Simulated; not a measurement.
# Run report: CH6O3Si, molecular dynamics (part 1 of 6)

CH6O3Si, computed with RKS B3LYP/6-31G.

It belongs to a series of runs on one base structure; here: dynamics from the start.

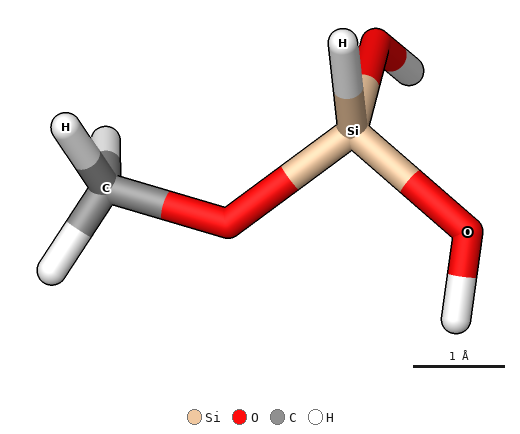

*The starting structure (stick view, seen at a tilt).*

Bond lengths as drawn: C–H 1.09 to 1.10 Å, C–O 1.45 Å, H–O 0.97 Å, H–Si 1.48 Å and O–Si 1.70 to 1.72 Å.

Input:
```yaml
crystal:
  periodic: [false, false, false]
  atoms:
    - { symbol: Si, position_ang: [-0.156479, -0.086885, -0.054951] }
    - { symbol: O, position_ang: [0.018487, -0.267288, 1.642111] }
    - { symbol: C, position_ang: [-1.035899, -0.286851, 2.636617] }
    - { symbol: H, position_ang: [-1.761301, -1.081868, 2.427853] }
    - { symbol: H, position_ang: [-0.561851, -0.473157, 3.601656] }
    - { symbol: H, position_ang: [-1.561084, 0.675885, 2.675261] }
    - { symbol: O, position_ang: [1.424321, -0.343551, -0.639071] }
    - { symbol: H, position_ang: [2.14216, -0.63805, -0.055176] }
    - { symbol: H, position_ang: [-0.676393, 1.238172, -0.472707] }
    - { symbol: O, position_ang: [-1.275832, -1.201586, -0.696904] }
    - { symbol: H, position_ang: [-1.111128, -2.146921, -0.837288] }
basis:
  gaussian: { orbitals: "6-31G" }
hamiltonian:
  xc: b3lyp
md:
  timestep: 0.5
  n_steps: 250
  ensemble: nvt_nose_hoover
  temperature: 1500.0
  initial_velocities: maxwell_boltzmann
  seed: 891178
  temperature_schedule:
    - { n_steps: 62, end_temperature: 1500.0 }
    - { n_steps: 188, end_temperature: 375.0 }
```

Machine: 1 thread of Arm Neoverse V1, 24 GiB of memory available, shared host.

Launch command:
```bash
dft run input.yaml --threads 1 --pin off --max-ram 2048MiB --backend cpu --events-out ev --progress --plain --runs-dir out
```

What the program printed:
```
Engine: dft, aarch64-unknown-linux-gnu
Functional definition: B3LYP
  parameter a0 = 0.2
  parameter ax = 0.72
  parameter ac = 0.81
  exchange = (1 - a0 - ax)*slater_x + ax*b88_x + a0*exact_x
  correlation = (1 - ac)*vwn_rpa_c + ac*lyp_c
768 factors; integrals over basis functions are off by at most 1.6e-4 eV
mean field evaluation 1: about -15141.1794 eV, gradient 8.0e1 eV
mean field evaluation 2: about -15124.0845 eV, gradient 1.2e2 eV
mean field evaluation 4: about -15152.5897 eV, gradient 3.9e0 eV
mean field evaluation 8: about -15152.6647 eV, gradient 3.4e-2 eV
mean field -15152.66468568 eV, -556.8501563536 hartree, gradient 4.7e-5 eV, S^2 0.000000; 0 other end points of the search recorded, 0 dependent functions left out
the calculation of the forces begins
reference -15152.66491722 eV, -556.8501648627 hartree; 25, 25 occupied and 36, 36 virtual orbitals, 768 factors
md step     0: t =     0.00 fs  T =  1500.0 K (target 1500.0 K)  F+E_penalty+E_count = -15152.66468568 eV  E_kin = 1.745010 eV  conserved = -15150.91967569 eV  (25 SCF iters)
these checks for a lower state are left out or cut short: starts, cluster_reference, orbital_swaps, neighbouring_geometries, increment
768 factors; integrals over basis functions are off by at most 1.5e-4 eV
mean field evaluation 16: about -15152.5365 eV, gradient 2.5e0 eV
mean field -15152.59736638 eV, -556.8476824151 hartree, gradient 1.6e-5 eV, S^2 0.000000; 0 other end points of the search recorded, 0 dependent functions left out
the calculation of the forces begins
reference -15152.59759591 eV, -556.8476908502 hartree; 25, 25 occupied and 36, 36 virtual orbitals, 768 factors
md step     1: t =     0.50 fs  T =  1442.7 K (target 1500.0 K)  F+E_penalty+E_count = -15152.59736638 eV  E_kin = 1.678360 eV  conserved = -15150.91900705 eV  (30 SCF iters)
[... from here on the SCF iterations and repeated set-up lines of each step are left out, up to the last step ...]
md step     2: t =     1.00 fs  T =  1288.8 K (target 1500.0 K)  F+E_penalty+E_count = -15152.41365331 eV  E_kin = 1.499314 eV  conserved = -15150.91434326 eV  (30 SCF iters)
md step     3: t =     1.50 fs  T =  1100.1 K (target 1500.0 K)  F+E_penalty+E_count = -15152.18736540 eV  E_kin = 1.279778 eV  conserved = -15150.90760478 eV  (30 SCF iters)
md step     4: t =     2.00 fs  T =   959.2 K (target 1500.0 K)  F+E_penalty+E_count = -15152.01941323 eV  E_kin = 1.115890 eV  conserved = -15150.90356806 eV  (30 SCF iters)
md step     5: t =     2.50 fs  T =   914.8 K (target 1500.0 K)  F+E_penalty+E_count = -15151.96940054 eV  E_kin = 1.064233 eV  conserved = -15150.90525665 eV  (30 SCF iters)
md step     6: t =     3.00 fs  T =   948.2 K (target 1500.0 K)  F+E_penalty+E_count = -15152.01341047 eV  E_kin = 1.103127 eV  conserved = -15150.91043701 eV  (30 SCF iters)
md step     7: t =     3.50 fs  T =   996.8 K (target 1500.0 K)  F+E_penalty+E_count = -15152.07411487 eV  E_kin = 1.159657 eV  conserved = -15150.91469945 eV  (30 SCF iters)
md step     8: t =     4.00 fs  T =  1004.0 K (target 1500.0 K)  F+E_penalty+E_count = -15152.08359969 eV  E_kin = 1.168036 eV  conserved = -15150.91591656 eV  (30 SCF iters)
md step     9: t =     4.50 fs  T =   948.4 K (target 1500.0 K)  F+E_penalty+E_count = -15152.01742681 eV  E_kin = 1.103285 eV  conserved = -15150.91462106 eV  (30 SCF iters)
md step    10: t =     5.00 fs  T =   841.2 K (target 1500.0 K)  F+E_penalty+E_count = -15151.89016873 eV  E_kin = 0.978582 eV  conserved = -15150.91220112 eV  (32 SCF iters)
md step    11: t =     5.50 fs  T =   710.8 K (target 1500.0 K)  F+E_penalty+E_count = -15151.73588331 eV  E_kin = 0.826901 eV  conserved = -15150.90973387 eV  (32 SCF iters)
md step    12: t =     6.00 fs  T =   588.4 K (target 1500.0 K)  F+E_penalty+E_count = -15151.59139176 eV  E_kin = 0.684496 eV  conserved = -15150.90778258 eV  (32 SCF iters)
md step    13: t =     6.50 fs  T =   499.6 K (target 1500.0 K)  F+E_penalty+E_count = -15151.48674173 eV  E_kin = 0.581195 eV  conserved = -15150.90656574 eV  (32 SCF iters)
md step    14: t =     7.00 fs  T =   460.8 K (target 1500.0 K)  F+E_penalty+E_count = -15151.44102820 eV  E_kin = 0.536042 eV  conserved = -15150.90614016 eV  (31 SCF iters)
md step    15: t =     7.50 fs  T =   477.8 K (target 1500.0 K)  F+E_penalty+E_count = -15151.46101633 eV  E_kin = 0.555817 eV  conserved = -15150.90650433 eV  (31 SCF iters)
md step    16: t =     8.00 fs  T =   545.8 K (target 1500.0 K)  F+E_penalty+E_count = -15151.54102914 eV  E_kin = 0.634903 eV  conserved = -15150.90761664 eV  (28 SCF iters)
md step    17: t =     8.50 fs  T =   650.0 K (target 1500.0 K)  F+E_penalty+E_count = -15151.66382721 eV  E_kin = 0.756226 eV  conserved = -15150.90933055 eV  (32 SCF iters)
md step    18: t =     9.00 fs  T =   768.6 K (target 1500.0 K)  F+E_penalty+E_count = -15151.80341948 eV  E_kin = 0.894182 eV  conserved = -15150.91127364 eV  (31 SCF iters)
md step    19: t =     9.50 fs  T =   877.7 K (target 1500.0 K)  F+E_penalty+E_count = -15151.93139699 eV  E_kin = 1.021006 eV  conserved = -15150.91280551 eV  (30 SCF iters)
md step    20: t =    10.00 fs  T =   959.6 K (target 1500.0 K)  F+E_penalty+E_count = -15152.02681530 eV  E_kin = 1.116331 eV  conserved = -15150.91334432 eV  (31 SCF iters)
md step    21: t =    10.50 fs  T =  1009.6 K (target 1500.0 K)  F+E_penalty+E_count = -15152.08421026 eV  E_kin = 1.174489 eV  conserved = -15150.91308046 eV  (31 SCF iters)
md step    22: t =    11.00 fs  T =  1032.3 K (target 1500.0 K)  F+E_penalty+E_count = -15152.11004259 eV  E_kin = 1.200923 eV  conserved = -15150.91301540 eV  (31 SCF iters)
md step    23: t =    11.50 fs  T =  1031.2 K (target 1500.0 K)  F+E_penalty+E_count = -15152.10861089 eV  E_kin = 1.199662 eV  conserved = -15150.91340595 eV  (30 SCF iters)
md step    24: t =    12.00 fs  T =  1006.4 K (target 1500.0 K)  F+E_penalty+E_count = -15152.07868048 eV  E_kin = 1.170816 eV  conserved = -15150.91289423 eV  (31 SCF iters)
md step    25: t =    12.50 fs  T =   967.7 K (target 1500.0 K)  F+E_penalty+E_count = -15152.03085946 eV  E_kin = 1.125722 eV  conserved = -15150.91074172 eV  (30 SCF iters)
md step    26: t =    13.00 fs  T =   940.0 K (target 1500.0 K)  F+E_penalty+E_count = -15151.99613728 eV  E_kin = 1.093579 eV  conserved = -15150.90873771 eV  (30 SCF iters)
md step    27: t =    13.50 fs  T =   944.9 K (target 1500.0 K)  F+E_penalty+E_count = -15152.00148816 eV  E_kin = 1.099248 eV  conserved = -15150.90900875 eV  (31 SCF iters)
md step    28: t =    14.00 fs  T =   977.8 K (target 1500.0 K)  F+E_penalty+E_count = -15152.04121608 eV  E_kin = 1.137460 eV  conserved = -15150.91114738 eV  (32 SCF iters)
md step    29: t =    14.50 fs  T =  1011.7 K (target 1500.0 K)  F+E_penalty+E_count = -15152.08203424 eV  E_kin = 1.176994 eV  conserved = -15150.91309585 eV  (32 SCF iters)
md step    30: t =    15.00 fs  T =  1020.3 K (target 1500.0 K)  F+E_penalty+E_count = -15152.09180586 eV  E_kin = 1.186944 eV  conserved = -15150.91361476 eV  (32 SCF iters)
md step    31: t =    15.50 fs  T =   993.1 K (target 1500.0 K)  F+E_penalty+E_count = -15152.05869874 eV  E_kin = 1.155297 eV  conserved = -15150.91286625 eV  (32 SCF iters)
md step    32: t =    16.00 fs  T =   936.1 K (target 1500.0 K)  F+E_penalty+E_count = -15151.99045581 eV  E_kin = 1.089032 eV  conserved = -15150.91158938 eV  (31 SCF iters)
md step    33: t =    16.50 fs  T =   863.5 K (target 1500.0 K)  F+E_penalty+E_count = -15151.90408772 eV  E_kin = 1.004500 eV  conserved = -15150.91042659 eV  (32 SCF iters)
md step    34: t =    17.00 fs  T =   789.0 K (target 1500.0 K)  F+E_penalty+E_count = -15151.81609446 eV  E_kin = 0.917837 eV  conserved = -15150.90973635 eV  (26 SCF iters)
md step    35: t =    17.50 fs  T =   721.4 K (target 1500.0 K)  F+E_penalty+E_count = -15151.73677710 eV  E_kin = 0.839272 eV  conserved = -15150.90958979 eV  (31 SCF iters)
md step    36: t =    18.00 fs  T =   663.7 K (target 1500.0 K)  F+E_penalty+E_count = -15151.66914658 eV  E_kin = 0.772072 eV  conserved = -15150.90973678 eV  (31 SCF iters)
md step    37: t =    18.50 fs  T =   615.9 K (target 1500.0 K)  F+E_penalty+E_count = -15151.61288589 eV  E_kin = 0.716509 eV  conserved = -15150.90959351 eV  (30 SCF iters)
md step    38: t =    19.00 fs  T =   582.9 K (target 1500.0 K)  F+E_penalty+E_count = -15151.57297038 eV  E_kin = 0.678163 eV  conserved = -15150.90856438 eV  (30 SCF iters)
md step    39: t =    19.50 fs  T =   580.0 K (target 1500.0 K)  F+E_penalty+E_count = -15151.56738824 eV  E_kin = 0.674782 eV  conserved = -15150.90690808 eV  (30 SCF iters)
md step    40: t =    20.00 fs  T =   627.7 K (target 1500.0 K)  F+E_penalty+E_count = -15151.62159618 eV  E_kin = 0.730217 eV  conserved = -15150.90627007 eV  (30 SCF iters)
md step    41: t =    20.50 fs  T =   732.0 K (target 1500.0 K)  F+E_penalty+E_count = -15151.74420287 eV  E_kin = 0.851526 eV  conserved = -15150.90825393 eV  (30 SCF iters)
md step    42: t =    21.00 fs  T =   867.5 K (target 1500.0 K)  F+E_penalty+E_count = -15151.90497126 eV  E_kin = 1.009142 eV  conserved = -15150.91223756 eV  (30 SCF iters)
md step    43: t =    21.50 fs  T =   984.9 K (target 1500.0 K)  F+E_penalty+E_count = -15152.04422889 eV  E_kin = 1.145788 eV  conserved = -15150.91583640 eV  (31 SCF iters)
md step    44: t =    22.00 fs  T =  1039.2 K (target 1500.0 K)  F+E_penalty+E_count = -15152.10760284 eV  E_kin = 1.208955 eV  conserved = -15150.91714266 eV  (31 SCF iters)
md step    45: t =    22.50 fs  T =  1013.8 K (target 1500.0 K)  F+E_penalty+E_count = -15152.07536674 eV  E_kin = 1.179393 eV  conserved = -15150.91560449 eV  (31 SCF iters)
md step    46: t =    23.00 fs  T =   928.7 K (target 1500.0 K)  F+E_penalty+E_count = -15151.97152277 eV  E_kin = 1.080395 eV  conserved = -15150.91185187 eV  (32 SCF iters)
md step    47: t =    23.50 fs  T =   831.7 K (target 1500.0 K)  F+E_penalty+E_count = -15151.85350135 eV  E_kin = 0.967567 eV  conserved = -15150.90766949 eV  (32 SCF iters)
md step    48: t =    24.00 fs  T =   775.3 K (target 1500.0 K)  F+E_penalty+E_count = -15151.78459269 eV  E_kin = 0.901915 eV  conserved = -15150.90535885 eV  (32 SCF iters)
md step    49: t =    24.50 fs  T =   788.9 K (target 1500.0 K)  F+E_penalty+E_count = -15151.80014044 eV  E_kin = 0.917719 eV  conserved = -15150.90604570 eV  (31 SCF iters)
md step    50: t =    25.00 fs  T =   865.4 K (target 1500.0 K)  F+E_penalty+E_count = -15151.89096753 eV  E_kin = 1.006798 eV  conserved = -15150.90881509 eV  (32 SCF iters)
md step    51: t =    25.50 fs  T =   970.9 K (target 1500.0 K)  F+E_penalty+E_count = -15152.01562343 eV  E_kin = 1.129529 eV  conserved = -15150.91189702 eV  (26 SCF iters)
md step    52: t =    26.00 fs  T =  1064.9 K (target 1500.0 K)  F+E_penalty+E_count = -15152.12586403 eV  E_kin = 1.238788 eV  conserved = -15150.91418407 eV  (30 SCF iters)
md step    53: t =    26.50 fs  T =  1115.2 K (target 1500.0 K)  F+E_penalty+E_count = -15152.18426430 eV  E_kin = 1.297346 eV  conserved = -15150.91544461 eV  (30 SCF iters)
md step    54: t =    27.00 fs  T =  1103.8 K (target 1500.0 K)  F+E_penalty+E_count = -15152.16972980 eV  E_kin = 1.284074 eV  conserved = -15150.91564417 eV  (30 SCF iters)
md step    55: t =    27.50 fs  T =  1028.5 K (target 1500.0 K)  F+E_penalty+E_count = -15152.07953633 eV  E_kin = 1.196513 eV  conserved = -15150.91443428 eV  (31 SCF iters)
md step    56: t =    28.00 fs  T =   907.5 K (target 1500.0 K)  F+E_penalty+E_count = -15151.93450706 eV  E_kin = 1.055713 eV  conserved = -15150.91151671 eV  (32 SCF iters)
md step    57: t =    28.50 fs  T =   780.1 K (target 1500.0 K)  F+E_penalty+E_count = -15151.78143360 eV  E_kin = 0.907492 eV  conserved = -15150.90782889 eV  (31 SCF iters)
md step    58: t =    29.00 fs  T =   692.9 K (target 1500.0 K)  F+E_penalty+E_count = -15151.67689822 eV  E_kin = 0.806073 eV  conserved = -15150.90575028 eV  (32 SCF iters)
md step    59: t =    29.50 fs  T =   672.0 K (target 1500.0 K)  F+E_penalty+E_count = -15151.65247847 eV  E_kin = 0.781711 eV  conserved = -15150.90667635 eV  (31 SCF iters)
md step    60: t =    30.00 fs  T =   707.4 K (target 1500.0 K)  F+E_penalty+E_count = -15151.69515385 eV  E_kin = 0.822910 eV  conserved = -15150.90917130 eV  (30 SCF iters)
md step    61: t =    30.50 fs  T =   768.5 K (target 1500.0 K)  F+E_penalty+E_count = -15151.76694344 eV  E_kin = 0.893971 eV  conserved = -15150.91101331 eV  (32 SCF iters)
md step    62: t =    31.00 fs  T =   829.3 K (target 1500.0 K)  F+E_penalty+E_count = -15151.83707638 eV  E_kin = 0.964745 eV  conserved = -15150.91160180 eV  (30 SCF iters)
md step    63: t =    31.50 fs  T =   878.4 K (target 1497.0 K)  F+E_penalty+E_count = -15151.89294743 eV  E_kin = 1.021885 eV  conserved = -15150.91167118 eV  (31 SCF iters)
md step    64: t =    32.00 fs  T =   912.2 K (target 1491.0 K)  F+E_penalty+E_count = -15151.93111894 eV  E_kin = 1.061142 eV  conserved = -15150.91201244 eV  (31 SCF iters)
md step    65: t =    32.50 fs  T =   925.5 K (target 1485.0 K)  F+E_penalty+E_count = -15151.94600724 eV  E_kin = 1.076701 eV  conserved = -15150.91282783 eV  (30 SCF iters)
md step    66: t =    33.00 fs  T =   909.5 K (target 1479.1 K)  F+E_penalty+E_count = -15151.92669699 eV  E_kin = 1.058057 eV  conserved = -15150.91366931 eV  (30 SCF iters)
md step    67: t =    33.50 fs  T =   856.4 K (target 1473.1 K)  F+E_penalty+E_count = -15151.86340907 eV  E_kin = 0.996241 eV  conserved = -15150.91366883 eV  (30 SCF iters)
md step    68: t =    34.00 fs  T =   769.8 K (target 1467.1 K)  F+E_penalty+E_count = -15151.75984875 eV  E_kin = 0.895578 eV  conserved = -15150.91214947 eV  (27 SCF iters)
md step    69: t =    34.50 fs  T =   671.8 K (target 1461.1 K)  F+E_penalty+E_count = -15151.64196025 eV  E_kin = 0.781536 eV  conserved = -15150.90954549 eV  (31 SCF iters)
md step    70: t =    35.00 fs  T =   595.5 K (target 1455.1 K)  F+E_penalty+E_count = -15151.55022455 eV  E_kin = 0.692784 eV  conserved = -15150.90767506 eV  (31 SCF iters)
md step    71: t =    35.50 fs  T =   564.2 K (target 1449.1 K)  F+E_penalty+E_count = -15151.51324141 eV  E_kin = 0.656309 eV  conserved = -15150.90820777 eV  (32 SCF iters)
md step    72: t =    36.00 fs  T =   573.0 K (target 1443.2 K)  F+E_penalty+E_count = -15151.52484794 eV  E_kin = 0.666641 eV  conserved = -15150.91052397 eV  (31 SCF iters)
md step    73: t =    36.50 fs  T =   597.2 K (target 1437.2 K)  F+E_penalty+E_count = -15151.55334719 eV  E_kin = 0.694699 eV  conserved = -15150.91206037 eV  (31 SCF iters)
md step    74: t =    37.00 fs  T =   619.1 K (target 1431.2 K)  F+E_penalty+E_count = -15151.57698089 eV  E_kin = 0.720198 eV  conserved = -15150.91135479 eV  (32 SCF iters)
md step    75: t =    37.50 fs  T =   644.2 K (target 1425.2 K)  F+E_penalty+E_count = -15151.60361004 eV  E_kin = 0.749406 eV  conserved = -15150.91000282 eV  (31 SCF iters)
md step    76: t =    38.00 fs  T =   683.8 K (target 1419.2 K)  F+E_penalty+E_count = -15151.64880164 eV  E_kin = 0.795523 eV  conserved = -15150.91039170 eV  (31 SCF iters)
md step    77: t =    38.50 fs  T =   730.7 K (target 1413.2 K)  F+E_penalty+E_count = -15151.70370110 eV  E_kin = 0.850034 eV  conserved = -15150.91220262 eV  (32 SCF iters)
md step    78: t =    39.00 fs  T =   761.6 K (target 1407.2 K)  F+E_penalty+E_count = -15151.73914501 eV  E_kin = 0.885967 eV  conserved = -15150.91323689 eV  (32 SCF iters)
md step    79: t =    39.50 fs  T =   761.2 K (target 1401.3 K)  F+E_penalty+E_count = -15151.73638305 eV  E_kin = 0.885552 eV  conserved = -15150.91246780 eV  (31 SCF iters)
md step    80: t =    40.00 fs  T =   735.9 K (target 1395.3 K)  F+E_penalty+E_count = -15151.70341421 eV  E_kin = 0.856080 eV  conserved = -15150.91054434 eV  (32 SCF iters)
md step    81: t =    40.50 fs  T =   707.7 K (target 1389.3 K)  F+E_penalty+E_count = -15151.66710125 eV  E_kin = 0.823318 eV  conserved = -15150.90853195 eV  (30 SCF iters)
md step    82: t =    41.00 fs  T =   701.9 K (target 1383.3 K)  F+E_penalty+E_count = -15151.65738777 eV  E_kin = 0.816533 eV  conserved = -15150.90712921 eV  (30 SCF iters)
md step    83: t =    41.50 fs  T =   736.7 K (target 1377.3 K)  F+E_penalty+E_count = -15151.69586371 eV  E_kin = 0.857089 eV  conserved = -15150.90662956 eV  (30 SCF iters)
md step    84: t =    42.00 fs  T =   819.1 K (target 1371.3 K)  F+E_penalty+E_count = -15151.79038854 eV  E_kin = 0.952868 eV  conserved = -15150.90710748 eV  (30 SCF iters)
md step    85: t =    42.50 fs  T =   942.5 K (target 1365.4 K)  F+E_penalty+E_count = -15151.93345582 eV  E_kin = 1.096485 eV  conserved = -15150.90854251 eV  (30 SCF iters)
md step    86: t =    43.00 fs  T =  1087.9 K (target 1359.4 K)  F+E_penalty+E_count = -15152.10251132 eV  E_kin = 1.265575 eV  conserved = -15150.91081669 eV  (27 SCF iters)
md step    87: t =    43.50 fs  T =  1225.0 K (target 1353.4 K)  F+E_penalty+E_count = -15152.26221824 eV  E_kin = 1.425148 eV  conserved = -15150.91359860 eV  (30 SCF iters)
md step    88: t =    44.00 fs  T =  1318.3 K (target 1347.4 K)  F+E_penalty+E_count = -15152.37034703 eV  E_kin = 1.533638 eV  conserved = -15150.91616073 eV  (31 SCF iters)
md step    89: t =    44.50 fs  T =  1336.6 K (target 1341.4 K)  F+E_penalty+E_count = -15152.38970615 eV  E_kin = 1.554901 eV  conserved = -15150.91731513 eV  (30 SCF iters)
md step    90: t =    45.00 fs  T =  1268.8 K (target 1335.4 K)  F+E_penalty+E_count = -15152.30633375 eV  E_kin = 1.476000 eV  conserved = -15150.91585044 eV  (31 SCF iters)
md step    91: t =    45.50 fs  T =  1137.3 K (target 1329.5 K)  F+E_penalty+E_count = -15152.14650873 eV  E_kin = 1.323075 eV  conserved = -15150.91173567 eV  (31 SCF iters)
```

Run time: the B3LYP/6-31G dynamics run behind this (11 atoms in its input) took 14 min (wall time) on one thread of Arm Neoverse V1. The machine was shared, and the program was a development build.
